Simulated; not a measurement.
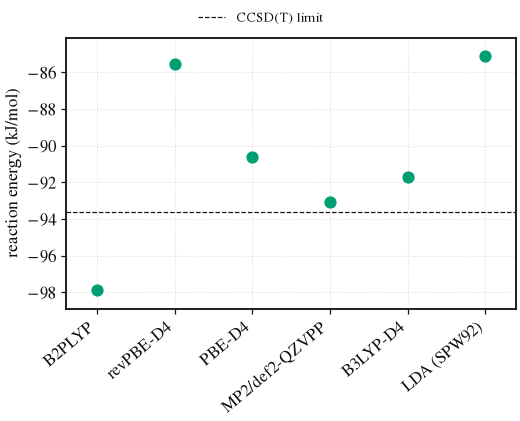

Electronic reaction energy of C₄H₉ClO (CCOCCCl) + H₂ ([H][H]) → C₂H₅Cl (CCCl) + C₂H₆O (CCO) (SMILES in brackets) at several levels (functionals in def2-TZVPP unless a basis is named), isolated molecules at PBE0-D4 triple-zeta geometries, minima by their frequencies, no zero-point or thermal terms. The line is frozen-core CCSD(T) at the basis limit (MP2 extrapolated from triple and quadruple zeta, plus CCSD(T) less MP2 in a smaller set). B2PLYP holds a correlation term that converges slowly with the basis, so part of the distance to the limit is basis error. No dispersion term is added to B2PLYP. The distance of MP2/def2-QZVPP to the limit includes basis error.

**Which level comes closest to the line (CCSD(T) limit), and which misses most?**

Closest MP2/def2-QZVPP (−93.1 kJ/mol), against −93.6 kJ/mol; farthest LDA (SPW92) (−85.1 kJ/mol).

**Give the values.**

| level | kJ/mol | less CCSD(T) limit |
| --- | --- | --- |
| B2PLYP | −97.9 | −4.3 |
| revPBE-D4 | −85.6 | 8.1 |
| PBE-D4 | −90.6 | 3.0 |
| MP2/def2-QZVPP | −93.1 | 0.5 |
| B3LYP-D4 | −91.7 | 1.9 |
| LDA (SPW92) | −85.1 | 8.5 |
| CCSD(T) limit | −93.6 | 0.0 |

Caveats: one conformer of each flexible molecule.
